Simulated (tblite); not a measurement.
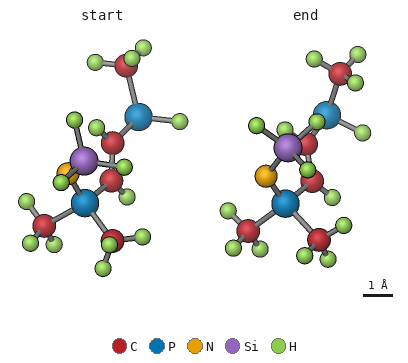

The structure of C5H15NP2Si before (left) and after (right) a relaxation, at one scale.

Style: ball-and-stick. Shown from a free direction.

Computed with tblite 0.8.0, GFN2-xTB geometry optimisation, gas phase. 

**Summarise the run.**

After 297 geometry steps the energy has fallen by 92.7 kJ/mol. An H atom moves most after the best rigid fit: 2.02 Å. By element the largest moves are H 2.02 Å, C 0.78 Å, P 0.59 Å, Si 0.59 Å, N 0.23 Å. Among the contacts that change: H–P 1.464 → 1.401 Å, C–P 1.787 → 1.843 Å, H–Si 1.498 → 1.460 Å, C–P 1.783 → 1.821 Å. Among the angles between lasting bonds that change: C–P–H 111.2° → 95.9°, C–P–H 108.9° → 96.7°, C–P–C 107.3° → 97.4°. Among other motions, groups turn about C–P by about 45°, C–P by about 40°, N–P by about 30°. Cost: 3.8 s on 1 thread of Arm Neoverse V1, with other jobs on the host.
